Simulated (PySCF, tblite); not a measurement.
# C₆H₇ radical: geometry, infrared bands and EPR parameters

Aim: predict the infrared bands and EPR parameters of C₆H₇ radical (`C#CC1([CH2])CC1`).

Computed with tblite 0.8.0 and PySCF 2.14.0, with density-fitted response routines of our own, on a single molecule in the gas phase. Atoms are numbered from 0 throughout.

## 1. The starting structure

13 atoms, charge 0, multiplicity 2; geometry from: force field or distance geometry start.

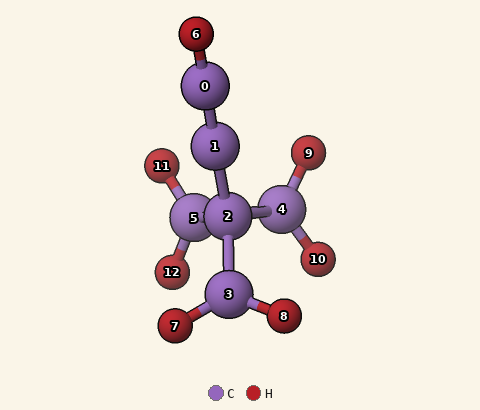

The starting geometry (carbon purple, hydrogen red), atoms numbered.

## 2. Relaxing the molecule with GFN2-xTB

What the job is given:

```
{"job": {"kind": "relax", "xc": "GFN2-xTB", "basis": "xTB"}, "charge": 0, "multiplicity": 2}
C      2.560400     0.280300     0.511500
C      1.372200     0.265700     0.254500
C     -0.027400     0.235200    -0.031300
C     -0.751100     1.496000    -0.327300
C     -0.851300    -0.831000     0.681600
C     -0.544700    -0.983700    -0.785200
H      3.594300     0.307600     0.728500
H     -0.775000     1.882800    -1.324900
H     -1.164700     2.067200     0.494400
H     -0.350500    -1.490700     1.376600
H     -1.877800    -0.611800     0.951800
H      0.170600    -1.750500    -1.068800
H     -1.359300    -0.866500    -1.479000
```

Started as:

```
$ OMP_NUM_THREADS=1 python probes_run.py task.json out
```

One launch serves the whole session: the jobs run in the order shown.

What it wrote:

```text
step      E/eV     max force
  0    -441.51466    1.890
  1    -441.46864    4.906
  2    -441.55389    0.549
  3    -441.56176    0.331
  4    -441.57321    0.278
  5    -441.58067    0.159
  6    -441.58240    0.108
  7    -441.58361    0.081
  8    -441.58451    0.076
  9    -441.58537    0.075
 10    -441.58628    0.081
 11    -441.58738    0.095
 12    -441.58863    0.105
 13    -441.59002    0.111
 14    -441.59154    0.109
 15    -441.59297    0.098
 16    -441.59409    0.083
 17    -441.59494    0.082
 18    -441.59570    0.083
 19    -441.59645    0.069
 20    -441.59707    0.062
 21    -441.59745    0.045
 22    -441.59767    0.032
 23    -441.59782    0.028
 24    -441.59794    0.039
 25    -441.59808    0.044
 26    -441.59831    0.062
 27    -441.59868    0.075
 28    -441.59915    0.066
 29    -441.59952    0.041
 30    -441.59971    0.033
 31    -441.59984    0.034
 32    -441.60001    0.040
 33    -441.60027    0.048
 34    -441.60051    0.036
 35    -441.60064    0.028
 36    -441.60071    0.028
 37    -441.60077    0.027
 38    -441.60085    0.032
 39    -441.60093    0.025
 40    -441.60097    0.013
 41    -441.60099    0.012
 42    -441.60100    0.015
 43    -441.60103    0.020
 44    -441.60109    0.026
 45    -441.60119    0.030
 46    -441.60137    0.042
 47    -441.60169    0.058
 48    -441.60234    0.117
 49    -441.60344    0.193
 50    -441.60683    0.374
 51    -441.60715    0.767
 52    -441.60696    0.944
 53    -441.59688    1.515
 54    -441.62773    0.881
 55    -441.66109    0.408
 56    -441.67198    1.117
 57    -441.68853    1.238
 58    -441.72015    0.349
 59    -441.74436    0.419
 60    -441.75414    1.103
 61    -441.77282    0.343
 62    -441.78110    0.204
 63    -441.78936    0.992
 64    -441.80495    0.299
 65    -441.81183    0.206
 66    -441.82033    0.324
 67    -441.82415    0.220
 68    -441.83009    0.202
 69    -441.83945    0.396
 70    -441.84456    0.289
 71    -441.84880    0.190
 72    -441.85210    0.260
 73    -441.85396    0.162
 74    -441.85548    0.127
 75    -441.85651    0.085
 76    -441.85727    0.091
 77    -441.85779    0.094
 78    -441.85836    0.077
 79    -441.85883    0.062
 80    -441.85922    0.070
 81    -441.85952    0.043
 82    -441.85972    0.040
 83    -441.85989    0.036
 84    -441.86002    0.035
 85    -441.86016    0.024
 86    -441.86026    0.018
 87    -441.86031    0.016
 88    -441.86033    0.013
 89    -441.86034    0.010
 90    -441.86035    0.012
 91    -441.86037    0.012
 92    -441.86039    0.011
 93    -441.86040    0.009
```

Relaxation path: (not every step is listed) (the energy doesn't fall at every step)

| step | energy from step 0 (eV) | largest force (eV/Å) |
| --- | --- | --- |
| 0 | 0.0000 | 1.8905 |
| 1 | 0.0460 | 4.9059 |
| 2 | -0.0392 | 0.5492 |
| 3 | -0.0471 | 0.3313 |
| 4 | -0.0586 | 0.2775 |
| 5 | -0.0660 | 0.1586 |
| 6 | -0.0677 | 0.1083 |
| 7 | -0.0690 | 0.0810 |
| 8 | -0.0699 | 0.0762 |
| 16 | -0.0794 | 0.0830 |
| 24 | -0.0833 | 0.0389 |
| 32 | -0.0854 | 0.0400 |
| 40 | -0.0863 | 0.0134 |
| 48 | -0.0877 | 0.1170 |
| 56 | -0.1573 | 1.1171 |
| 64 | -0.2903 | 0.2993 |
| 72 | -0.3374 | 0.2602 |
| 80 | -0.3446 | 0.0697 |
| 88 | -0.3457 | 0.0132 |
| 89 | -0.3457 | 0.0102 |
| 90 | -0.3457 | 0.0121 |
| 91 | -0.3457 | 0.0122 |
| 92 | -0.3457 | 0.0114 |
| 93 | -0.3457 | 0.0086 |

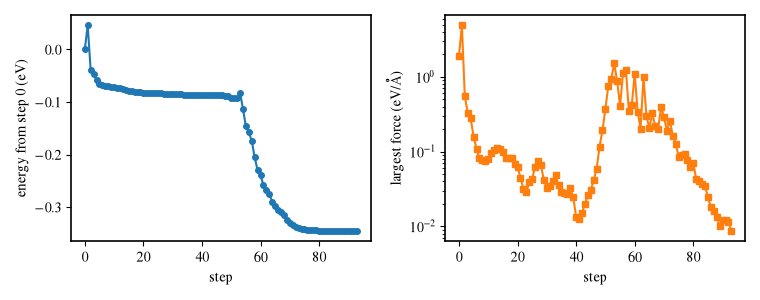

Energy and largest force along the relaxation.

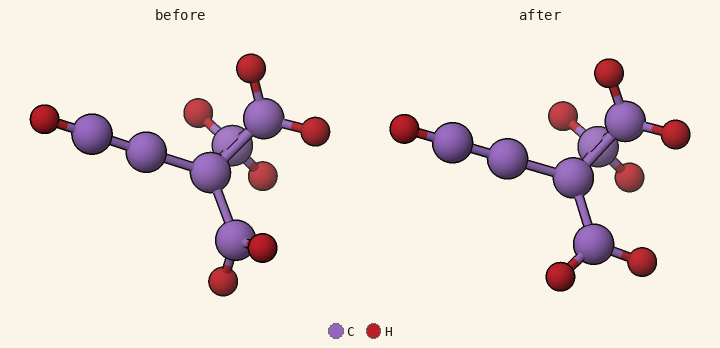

Before and after, at one scale.

Distances of close pairs at the start and the end, largest changes first:

| bond | before (Å) | after (Å) | change (Å) |
| --- | --- | --- | --- |
| C2–C3 | 1.484 | 1.436 | -0.048 |
| C4–C5 | 1.506 | 1.483 | -0.023 |
| C0–C1 | 1.216 | 1.198 | -0.018 |
| C2–C5 | 1.524 | 1.539 | +0.015 |
| C2–C4 | 1.524 | 1.539 | +0.014 |
| C3–H8 | 1.083 | 1.073 | -0.010 |
| C0–H6 | 1.057 | 1.049 | -0.008 |
| C5–H11 | 1.086 | 1.079 | -0.007 |

The next job starts from the end point, and lists it.

## 3. Infrared spectrum with GFN2-xTB

What the job is given:

```
{"job": {"kind": "ir", "xc": "GFN2-xTB", "basis": "xTB"}, "charge": 0, "multiplicity": 2}
C      2.536790     0.276844     0.354485
C      1.352578     0.260813     0.174047
C     -0.064758     0.237971    -0.042383
C     -0.680916     1.505049    -0.318220
C     -0.841089    -0.832743     0.743824
C     -0.614341    -1.036504    -0.707265
H      3.573726     0.295186     0.511058
H     -0.092078     2.399238    -0.362069
H     -1.737639     1.565395    -0.493479
H     -0.272960    -1.426424     1.443711
H     -1.830354    -0.564047     1.081724
H      0.111960    -1.771603    -1.019335
H     -1.445306    -0.908689    -1.383825
```

What it wrote:

```text
mode    cm-1     km/mol
  1     156.9      0.17
  2     177.3      0.15
  3     263.6      1.12
  4     311.4      1.20
  5     335.5      0.40
  6     462.1      0.65
  7     465.8     24.39
  8     505.2     21.03
  9     654.9     15.16
 10     668.1     19.18
 11     727.0      0.04
 12     792.6      6.66
 13     803.4      0.04
 14     907.1      0.06
 15     910.3      6.62
 16     925.7      2.68
 17    1037.3      1.27
 18    1038.7      6.05
 19    1100.8     13.09
 20    1148.5      0.01
 21    1293.8      3.01
 22    1316.8      0.43
 23    1404.8      0.41
 24    1417.1      0.04
 25    1459.3      0.48
 26    2281.7     12.99
 27    3086.2      5.73
 28    3088.6     29.34
 29    3095.3      1.19
 30    3114.0     37.32
 31    3137.2     26.57
 32    3184.6     30.67
 33    3397.2      3.30
```

Hardware: 1 thread of Arm Neoverse V1, shared host.

Which atoms move in the most intense modes:

| cm⁻¹ | km/mol | atoms |
| --- | --- | --- |
| 466 | 24.4 | C1 30 %, H8 25 %, C2 13 % |
| 505 | 21.0 | C3 28 %, H8 21 %, H7 17 %, C2 10 % |
| 655 | 15.2 | H6 74 % |
| 668 | 19.2 | H6 78 %, C0 11 % |
| 3089 | 29.3 | H11 33 %, H9 31 %, H10 17 %, H12 15 % |
| 3114 | 37.3 | H12 27 %, H10 21 %, H9 21 %, H11 20 % |
| 3137 | 26.6 | H8 66 %, H7 29 % |
| 3185 | 30.7 | H7 64 %, H8 26 %, C3 10 % |

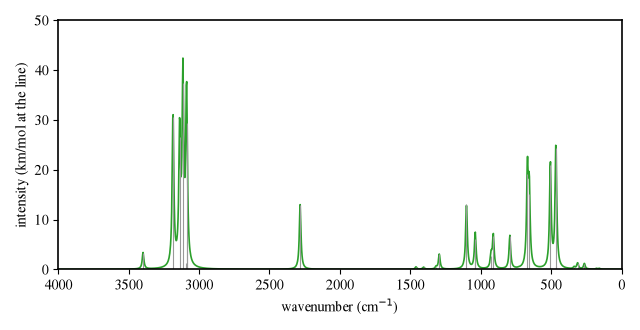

The infrared spectrum from these modes, unscaled. Lines are broadened to a width of 14 cm⁻¹ (Lorentzian).

## 4. g tensor and hyperfine couplings: B3LYP/pcH-1

Same as in step 3 but for these lines:

```diff
@@ -1,2 +1,2 @@
-{"job": {"kind": "ir", "xc": "GFN2-xTB", "basis": "xTB"}, "charge": 0, "multiplicity": 2}
+{"job": {"kind": "epr", "basis": "pcH-1"}, "charge": 0, "multiplicity": 2}
 C      2.536790     0.276844     0.354485
```

Method: UKS B3LYP, pcH-1 on C H, non-relativistic, mean-field spin-orbit, GIAO.

What it wrote:

```text
UKS, coarse grid
  cycle   1  E = -232.65864190  |g| = 3.01e-01
  cycle   2  E = -232.66734394  |g| = 2.82e-01
  cycle   3  E = -232.70819132  |g| = 2.29e-02
  cycle   4  E = -232.70822286  |g| = 2.50e-02
  cycle   5  E = -232.70850612  |g| = 8.45e-03
  cycle   6  E = -232.70854372  |g| = 3.27e-03
  cycle   7  E = -232.70854977  |g| = 1.05e-03
  cycle   8  E = -232.70855019  |g| = 3.60e-04
UKS, final grid
  cycle   1  E = -232.70856260  |g| = 4.37e-04
  cycle   2  E = -232.70856254  |g| = 5.93e-04
  cycle   3  E = -232.70856271  |g| = 6.07e-05
  cycle   4  E = -232.70856272  |g| = 4.21e-05
  cycle   5  E = -232.70856272  |g| = 3.85e-05
  cycle   6  E = -232.70856272  |g| = 8.28e-06
E = -232.70856272 Eh   <S^2> = 0.7548 (exact 0.7500)
g shifts (ppm)      1          2          3
  rmc          -146       -146       -146
  gc             18         27         31
  oz_so         -11        542        749
  total        -139        422        633
hyperfine (MHz)  atom isotope    a_iso     a_fc   dipolar eigenvalues
    0   13C      -1.32      -1.32     -1.29     -0.61      1.90
    1   13C       1.94       1.94     -0.91     -0.05      0.96
    2   13C     -40.45     -40.45     -2.00     -1.41      3.40
    3   13C      80.99      80.99    -77.10    -76.28    153.38
    4   13C      48.69      48.69     -9.27     -9.20     18.47
    5   13C      49.49      49.49     -9.40     -9.34     18.74
    6    1H       1.03       1.03     -0.57     -0.52      1.08
    7    1H     -62.66     -62.66    -37.53      0.22     37.30
    8    1H     -59.16     -59.16    -36.63     -0.29     36.93
    9    1H       9.93       9.93     -4.97     -1.63      6.60
   10    1H      -5.96      -5.96     -6.20     -1.14      7.34
   11    1H      10.03      10.03     -5.04     -1.62      6.66
   12    1H      -6.10      -6.10     -6.26     -1.14      7.40
```

It took 35 s on 1 thread of Arm Neoverse V1, shared host; peak memory 0.87 GiB.

Principal g values 2.00218, 2.00274, 2.00295; g(iso) = 2.00262, against 2.00232 for a free electron.

Hyperfine couplings; where a row names several nuclei, a(iso) is their mean (it holds for fast rotation or exchange) and the dipolar term the largest among them:

| nuclei | isotope | a(iso) (MHz) | a(iso) (G, at g = 2.0023) | largest dipolar term (MHz) |
| --- | --- | --- | --- | --- |
| C3 | 13C | 81.0 | 28.9 | 153.4 |
| H7, H8 | 1H | -60.9 | -21.7 | -37.5 |
| C4, C5 | 13C | 49.1 | 17.5 | 18.7 |
| C2 | 13C | -40.4 | -14.4 | 3.4 |
| H9, H11 | 1H | 10.0 | 3.6 | 6.7 |
| H10, H12 | 1H | -6.0 | -2.2 | 7.4 |
| C1 | 13C | 1.9 | 0.7 | 1.0 |
| C0 | 13C | -1.3 | -0.5 | 1.9 |
| H6 | 1H | 1.0 | 0.4 | 1.1 |

Mulliken spin populations:

C0 -0.01; C1 0.01; C2 -0.10; C3 1.02; C4 0.08; C5 0.08; H6 0.00; H7 -0.04; H8 -0.05; H9 0.00; H10 0.00; H11 0.01; H12 0.00

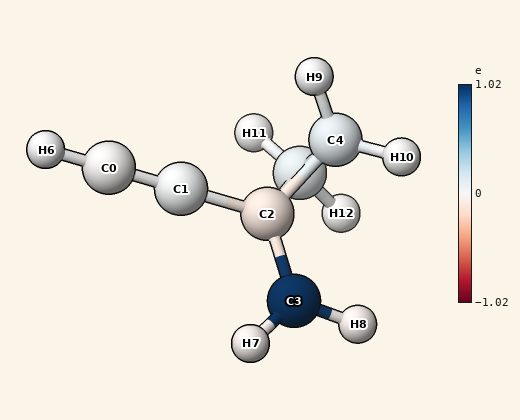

Mulliken spin populations, as colours on the atoms.

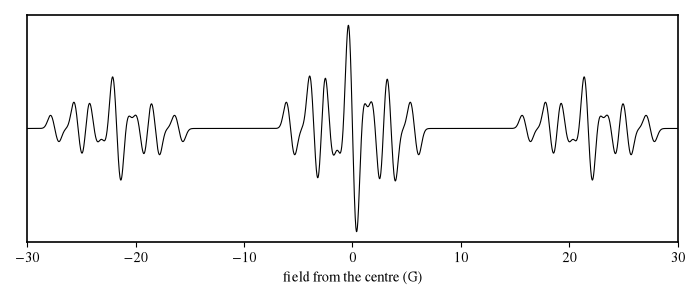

First-order isotropic spectrum (first derivative, main isotopes with spin only, couplings over 0.8 MHz, Gaussian width 0.3 G; couplings of the frozen geometry, rotation of groups not averaged beyond the rows shown).

Orbitals, density, ELF and potential are computed afterwards from the orbital file.

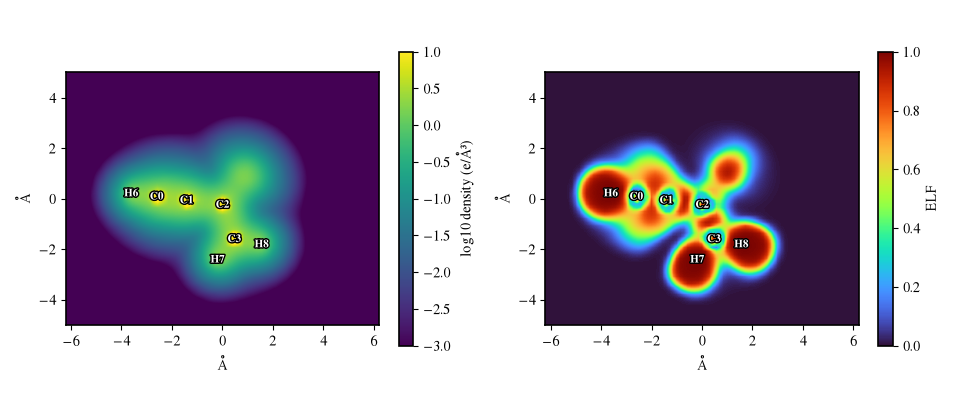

Density (left) and ELF (right) in a plane through or near 7 of the atoms.

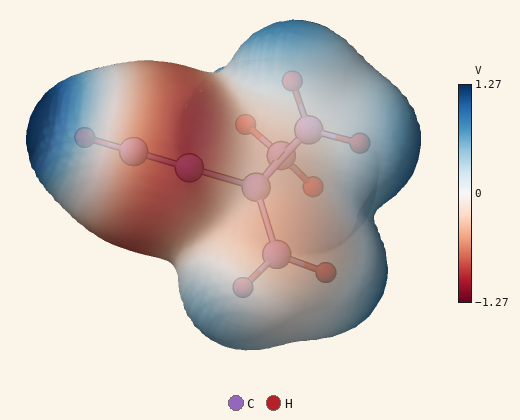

The potential that a unit positive charge feels on the 0.002 e/bohr³ surface, from -0.92 V near C0 to 1.27 V near H6.

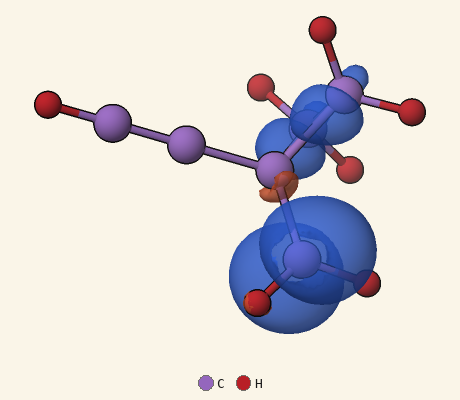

Spin density at ±0.04 e/Å³ (alpha excess blue, beta excess red).

## 5. Outcome

```
                                                                  quantity                 value
                                 strongest single infrared mode (GFN2-xTB)  3114 cm⁻¹, 37 km/mol
                                              zero-point energy (GFN2-xTB)         63.9 kcal/mol
                                                            g(iso) (B3LYP)               2.00262
                                                                      ⟨S²⟩    0.755 (exact 0.75)
                                        largest a(iso) (averaged by class)   13C on C3, 81.0 MHz
potential on the surface of density 0.002 e/bohr³, 1st and 99th percentile    -0.92 V and 1.27 V
```

Over 93 steps the energy fell by 0.346 eV; of the close pairs, C2–C3 changed most, 1.484 to 1.436 Å. No mode is imaginary among the 33: a minimum at this level. The strongest single mode, at 3114 cm⁻¹, has its largest shares on H12, H10, H9 and H11 (the list is cut at 4 atoms). Unscaled tight-binding wavenumbers are off by several per cent, some by more. Its intensities can rank the bands wrongly. Most of the unpaired spin sits on C3 (1.02 e). The isotropic g lies 0.3 ppt above the free-electron value. The conformer search found further structures of the same energy, which may be mirror or relabelled copies of this one.
